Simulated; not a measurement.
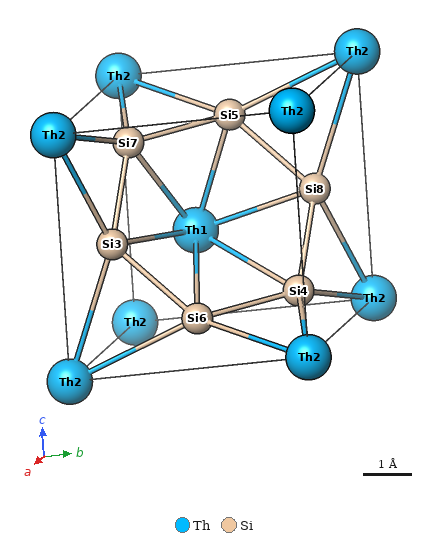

*The structure (ball-and-stick view of the cell of the calculation, seen slightly off an axis; atoms are numbered from 1 in the order of the input).*

**ThSi$_{3}$: single-point calculation**

The run: single-point calculation of ThSi$_{3}$ (defect cell, 8 atoms in the cell). Method and program: DFT PBEsol, scalar-relativistic, plane waves, PAW, no spin polarisation.

Figures and captions count atoms from 1; the log counts them from 0 in places.

**What the program printed**
```
Engine: dft, aarch64-unknown-linux-gnu
Pseudopotentials: kind: paw
Pseudopotential: Th, paw, valence charge 12, recommended cutoff 420 eV (normal), Th.paw
Pseudopotential: Si, paw, valence charge 4, recommended cutoff 420 eV (normal), Si.paw
Functional definition: PBEsol
  exchange = pbesol_x
  correlation = pbesol_c
Crystal: 8 atoms, lattice volume = 179.177 Å³
Basis set: ecut = 420 eV, 3517 PW (Γ), exchange–correlation on 80×80×80 points (8 copies of the dense FFT grid, shifted against one another)
Bands: 32, of which v1, the nominal top of the filled ones, is band 24 counted from 1 (23 counted from 0)
Symmetry: 1 space group operations
Space group: P1 (ITA 1), of the structure as read, at distance tolerance 5.6e-5 Å
k-points: 112 of 216 (time reversal used)
Non-local potential: Th, projectors of the file, l = 0: 3, l = 1: 2, l = 2: 2, l = 3: 3
Non-local potential: Si, projectors of the file, l = 0: 2, l = 1: 2, l = 2: 2
PAW form: soft (Blöchl's): semilocal exchange-correlation on the pseudo side does not see the compensation charge
PAW frozen core: Th, regenerated for the run's functional, and the local potential with it (the file was generated under x = pbe(κ = 0.804, μ = 0.2195149727645171), c = pbe(β = 0.06672455060314922))
PAW frozen core: Si, regenerated for the run's functional, and the local potential with it (the file was generated under x = pbe(κ = 0.804, μ = 0.2195149727645171), c = pbe(β = 0.06672455060314922))
PAW one-centre angular grid: Th, 590 points (default); XC on 64 Gauss nodes
PAW one-centre angular grid: Si, 110 points (default); XC on 64 Gauss nodes
Initial density: superposition of atomic densities (neutral atoms: chi_scale 0, normalization atom), corrected by the library's trained network
Initial wavefunctions: pseudopotential atomic-orbital guess
Functional: x = pbesol(κ = 0.804, μ = 0.12345679012345678), c = pbesol(β = 0.046)
SCF iter   1: F=—  HF=-29842.188851 eV  |F-HF|=—  |Δ(HF+E_count)|=         —  Δρ=5.06e-3  dr2=8.34e-2  ethr=1.77e-3  ⟨swp⟩=7.8  Hψ=20503  notcnv=0
preconditioner: auto → LDOS  [metal: Δε(μ)=0.005 eV  Ē_g=9.275 eV  σ=0.150 eV  W_gap=0.02  n_scr=26 (ndim 8)  ℏωp=18.4 eV  f_vac=0.017  D(μ)=5.31/eV (n_scr^D=38)  β→1.0]
SCF iter   2: F=—  HF=-29842.178291 eV  |F-HF|=—  |Δ(HF+E_count)|=   1.06e-2  Δρ=1.72e-3  dr2=8.22e-3  ethr=1.74e-4  ⟨swp⟩=2.2  Hψ=6386  notcnv=0  defer=4
SCF iter   3: F=—  HF=-29842.177370 eV  |F-HF|=—  |Δ(HF+E_count)|=   9.20e-4  Δρ=7.74e-4  dr2=2.82e-3  ethr=1.71e-5  ⟨swp⟩=2.0  Hψ=5932  notcnv=0  defer=4
SCF iter   4: F=—  HF=-29842.176829 eV  |F-HF|=—  |Δ(HF+E_count)|=   5.41e-4  Δρ=2.96e-4  dr2=3.65e-4  ethr=5.87e-6  ⟨swp⟩=2.9  Hψ=6453  notcnv=0  defer=4
SCF iter   5: F=—  HF=-29842.176753 eV  |F-HF|=—  |Δ(HF+E_count)|=   7.64e-5  Δρ=8.47e-5  dr2=3.24e-5  ethr=7.61e-7  ⟨swp⟩=2.4  Hψ=4923  notcnv=0  defer=4
SCF iter   6: F=—  HF=-29842.176740 eV  |F-HF|=—  |Δ(HF+E_count)|=   1.23e-5  Δρ=2.34e-5  dr2=2.29e-6  ethr=6.75e-8  ⟨swp⟩=2.8  Hψ=6679  notcnv=0  defer=10
SCF iter   7: F=-29842.176740 eV  HF=-29842.176740 eV  |F-HF|=4.51e-8  |Δ(HF+E_count)|=   4.55e-7  Δρ=6.24e-6  dr2=9.19e-8  ethr=2.08e-10  ⟨swp⟩=20.9  Hψ=36424  notcnv=0
SCF 1 converged in 7 iterations: F = -29842.176740 eV  dr2 = 9.19e-8
  greatest PAW one-centre occupation: 0.979 electrons in one spin orbital (limit 2), on the Th atom at site 0 (counted from 0), in its partial waves of l = 0
```

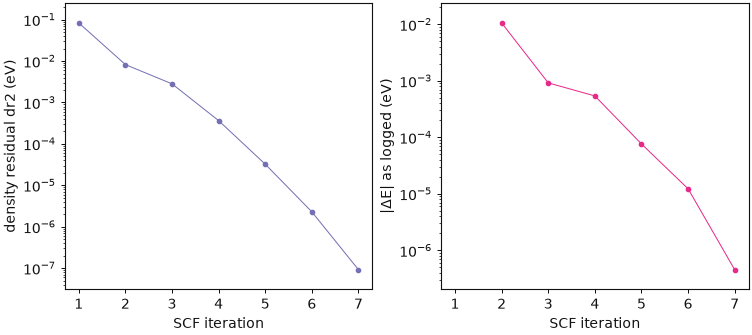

*Convergence of the self-consistent field: density residual dr2 and size of the energy change against the SCF iteration.*

The residual falls at every step.

```
SCF converged after 7 iterations
Free energy (F): -29842.176740 eV
Harris-Foulkes:  -29842.176740 eV  (|F-HF|=4.51e-8)
Internal energy: -29842.116957 eV  (E = F + TS)
E sigma→0 (E₀):  -29842.146849 eV
Entropy (-TS):   -0.059783 eV (-7.473 meV/atom)
Fermi energy:    9.857957 eV
--- Per-component energies (eV) ---
  E_band       = -36.277569
  E_kinetic    = 699.585131
  E_local      = -1213.145090  (includes V_loc(G=0)·N_el)
  E_nonlocal   = 475.496466
  E_hartree    = 376.284290
  E_xc         = -1103.954371
  E_vxc        = -641.711180  (∫ρ·V_xc dr)
  E_paw        = -26740.792552  (= ΣΔE_a)
  E_vpaw       = -109.067265  (= ΣTr[D̂ρ^β])
  E_aug_tail   = 0.000035  (compensation charges beyond the density's cutoff)
  E_ewald      = -2336.054887
  E_core_change = 0.464021  (= ΣΔE_core)
  E_smearing   = -0.059783  (= −TS)
  E_closure    = 0.000000  (closes the sum)
  Σ components = -29842.176740   (vs F -29842.176740, Δ=0.00e0)
--- Forces (eV/Å), atoms counted from 1 ---
  atom   1  Th     3.09069007     2.66394565     0.21499474
  atom   2  Th    -0.49896483    -0.37885622    -0.19051963
  atom   3  Si    -0.86492555    -0.72762610     0.91271861
  atom   4  Si    -0.02901573    -0.19608016     0.06921925
  atom   5  Si    -1.02544262    -0.38336530    -1.00471182
  atom   6  Si    -0.18235402    -0.68272661     0.42303957
  atom   7  Si    -0.48813360     0.05949629    -0.06366851
  atom   8  Si    -0.00184345    -0.35477893    -0.36106064
  max |Σ_I F_I| component: 1.16e-5 eV/Å
--- Stress (GPa, compression-positive) ---
        0.436558       0.678320      -0.079326
        0.678320      -0.266843       0.028394
       -0.079326       0.028393       3.077602
  P = ⅓ Tr σ = 1.0824 GPa (10.824 kbar)
--- Band table (eV; the first three rows and the last of 112) ---
  k-point 0: bands = ["-29.4797", "-29.3306", "-7.8358", "-7.7851", "-7.6539", "-7.5311", "-7.4340", "-7.1425", "-1.6200", "0.9742", "1.3458", "1.5569", "1.8299", "5.1469", "5.6753", "6.6816", "6.9616", "7.2899", "7.8145", "8.1796", "8.5504", "8.7110", "8.9147", "9.1882", "10.4282", "10.5705", "11.1330", "11.3933", "11.5002", "11.5349", "11.6533", "11.9962"]
  k-point 1: bands = ["-29.4788", "-29.3314", "-7.8448", "-7.8048", "-7.6333", "-7.5452", "-7.4183", "-7.1681", "-1.4441", "0.7610", "0.9299", "1.9422", "2.2367", "5.1872", "5.7073", "6.0478", "6.8155", "7.3944", "7.8106", "8.0383", "8.5999", "8.6953", "9.0134", "9.4119", "10.3828", "10.5856", "10.7128", "11.1358", "11.3840", "11.5853", "11.7703", "11.9954"]
  k-point 2: bands = ["-29.4771", "-29.3329", "-7.8857", "-7.8036", "-7.6106", "-7.5726", "-7.3800", "-7.2239", "-0.9809", "0.3391", "0.5239", "2.4554", "2.9842", "4.9574", "5.3432", "5.8069", "6.5286", "7.1200", "7.6652", "7.9766", "8.2094", "8.7056", "9.2916", "9.8893", "10.0727", "10.6036", "10.7709", "11.0705", "11.3581", "11.5587", "11.8840", "11.9810"]
  k-point 111: bands = ["-29.4773", "-29.3319", "-8.1025", "-7.9109", "-7.6002", "-7.5049", "-7.4422", "-7.1215", "-0.1074", "1.3629", "1.5872", "1.6933", "1.9038", "4.2719", "4.6195", "5.1904", "6.8250", "7.1690", "7.8231", "7.9625", "8.1599", "8.7982", "9.4699", "10.0190", "10.1150", "10.5507", "10.5717", "10.8549", "11.2087", "11.4644", "11.6082", "11.6787"]
```

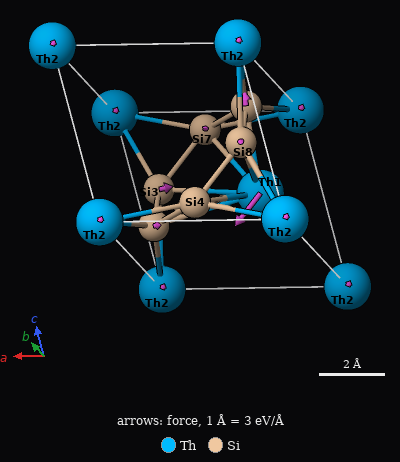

*Forces on the atoms as pink arrows (ball-and-stick view of the cell of the calculation, seen at an oblique angle; atoms are numbered from 1 in the order of the input); the smallest are left out.*

The largest act on Th1 (4.09 eV/Å); Si5 (1.49 eV/Å); Si3 (1.45 eV/Å). The geometry is not a stationary point of this energy.

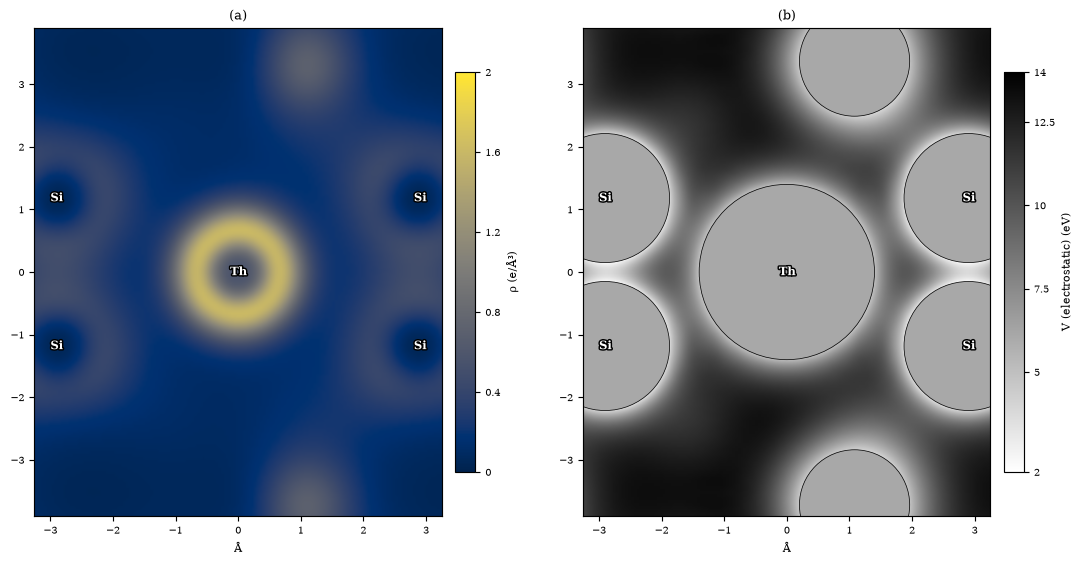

*(a) valence pseudo-density; (b) electrostatic potential energy of an electron on the (011) plane of the calculation cell. Grey discs, where drawn, cover atomic cores.*

The section cuts through Th and Si sites. Si–Si (2.36 Å): the density is about 0.49 e/Å³ at the midpoint, a local maximum along the line. Th–Si (3.13 Å): ρ at the midpoint is about 0.22 e/Å³. Away from the nuclei the density in this plane falls to 0.05 e/Å³ at its lowest. Outside the cores the potential energy rises away from the atoms and is highest about 1.8 Å from the nearest atoms; outside the discs it spans about 11 eV, and its zero is arbitrary. Core electrons are frozen (PAW), so the fields are smoothed inside the atomic spheres.

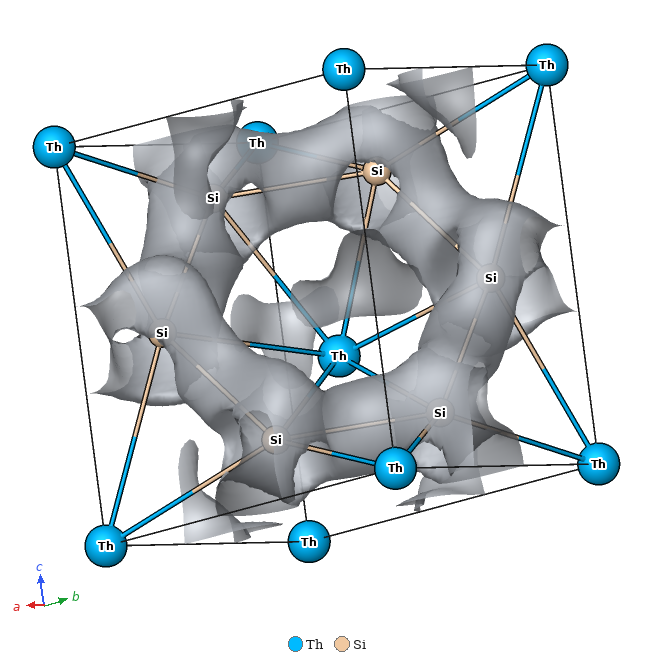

*Isosurface of the ELF at 0.7 (grey), seen at an oblique angle. Only the valence region is drawn (cores and ρ < 0.01 e/Å³ removed). Sticks mark near contacts. The outline is the calculation cell.*

Values along the shortest contacts: Si–Si (2.36 Å): the ELF peaks at about 0.90 between the atoms (localised, shared-pair bonding). Th–Si (2.76 Å): the ELF peaks at about 0.75 in the valence shell of Si, 0.9 Å from its nucleus, and drops to about 0.35 between the two atoms.

The run was set up as follows.

**Input file**
```yaml
crystal:
  lattice:
    - [2.0463132402, 3.5443185001, -4.1174272388]
    - [2.0463132401, -3.5443185001, -4.1174272388]
    - [-4.0926264803, 0.0, -4.1174272388]
  atoms:
    - { symbol: Th, position: [0.25, 0.3503126024, 0.3996873976] }
    - { symbol: Th, position: [0.0, 1.0, 0.0] }
    - { symbol: Si, position: [0.8333333333, 0.1666666667, 0.5] }
    - { symbol: Si, position: [0.5, 0.8333333333, 0.1666666667] }
    - { symbol: Si, position: [0.1666666667, 0.5, 0.8333333333] }
    - { symbol: Si, position: [0.8333333333, 0.5, 0.1666666667] }
    - { symbol: Si, position: [0.5, 0.1666666667, 0.8333333333] }
    - { symbol: Si, position: [0.1666666667, 0.8333333333, 0.5] }
basis:
  ecutwfc: 420
kpoints:
  mp_grid: { grid: [6, 6, 6] }
hamiltonian:
  xc: pbesol
scf:
  occupations: { method: gaussian, width: 0.15 }
output:
  forces: true
  stress: true
  eigenvalues: true
  write_density: true
  write_potential: true
  elf: true
  volumetric_format: npy
```

Launched with:
```bash
dft run input.yaml --threads 4 --pin off --max-ram 10240MiB --backend cpu --events-out ev --progress --plain --runs-dir out
```

**Summary**

| quantity | value |
| --- | --- |
| outcome | converged |
| electrons treated | 48 |
| free energy | −29842.1767 eV |
| Fermi energy | 9.858 eV |
| gap on the k-point mesh | none (metallic) |
| pressure | 1.08 GPa |
| largest force (length of the vector) | 4.086 eV/Å |
| hardware | 4 threads of Arm Neoverse V2, 24 GiB of memory available, shared host |
| wall time | 21 s (CPU time 85 s) |
| peak memory | 0.8 GiB |

Spin–orbit coupling is left out, which matters for Th.
